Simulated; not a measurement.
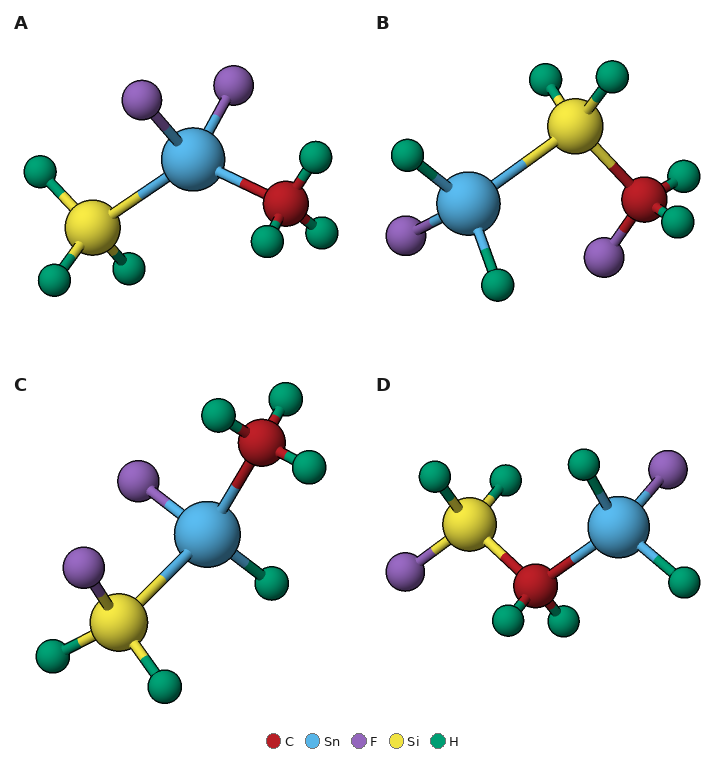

Figure made from data computed with an electronic-structure code.

Match each picture to its SMILES.
(1) [CH3][Sn@H]([F])[SiH2]F
(2) FC[SiH2][SnH2][F]
(3) [CH3][Sn]([F])([F])[SiH3]
(4) F[SiH2][CH2][SnH2][F]

Answer. A is (3), B is (2), C is (1), D is (4).

Cost: 4 timed runs behind this took 12 to 25 s of wall time each, on 2 threads of AMD EPYC 7R13, plus one NVIDIA H100 GPU for one of the runs. Shared hosts and GPUs; development build.
